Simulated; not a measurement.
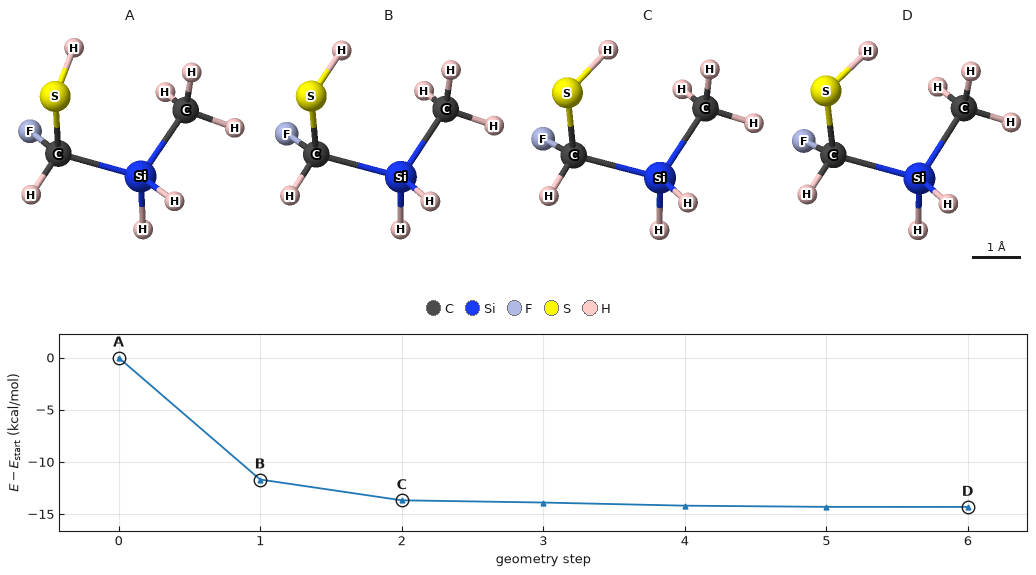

Frames of a relaxation of C2H7FSSi (coarse preliminary run), marked on the history of the run. The picture is a ball-and-stick view, seen at a tilt.

The start comes from a force field.

These are results of RKS PBE-D4/def2-SVP, not measurements. Settings: force threshold 0.03 eV/Å; at most 200 steps.

### Describe the path.

An H atom moves most after the best rigid fit: 0.37 Å. By element the largest moves are H 0.37 Å, F 0.28 Å, S 0.22 Å, Si 0.06 Å, C 0.05 Å. Near-neighbour distances that change, for instance: C–F 1.282 → 1.399 Å, C–Si 1.842 → 1.923 Å, C–Si 1.814 → 1.886 Å, C–H 1.058 → 1.109 Å. Among the angles between lasting bonds that change: H–C–H 103.0° → 108.1°, H–Si–H 104.1° → 109.0°, Si–C–F 112.4° → 108.3°. Among other motions, groups turn about C–S by about 25°. After 6 geometry steps the energy has fallen by 14.3 kcal/mol. The largest force component goes from 3.8 to 0.021 eV/Å. From step 0 to 1: an H atom moves most (0.19 Å), energy −11.7 kcal/mol. From step 1 to 2: an H atom moves most (0.17 Å), energy −1.99 kcal/mol. From step 2 to 6: an H atom moves most (0.12 Å), energy −0.64 kcal/mol.

```tsv
step	E − E(0), kcal/mol	largest force component, eV/Å
0	0.00	3.7918
1	-11.68	1.3759
2	-13.68	0.7552
3	-13.89	0.2018
4	-14.19	0.1940
5	-14.31	0.0442
6	-14.31	0.0207
```

Time and hardware: a run of the calculation behind this (12 atoms in its input) took 6 s on 4 threads of Intel Xeon Platinum 8559C. Command: `dft run in.yaml --threads 4 --pin off --events-out ev --progress --plain --max-ram 10444MiB`. The host was shared with other jobs. The program was a development build.
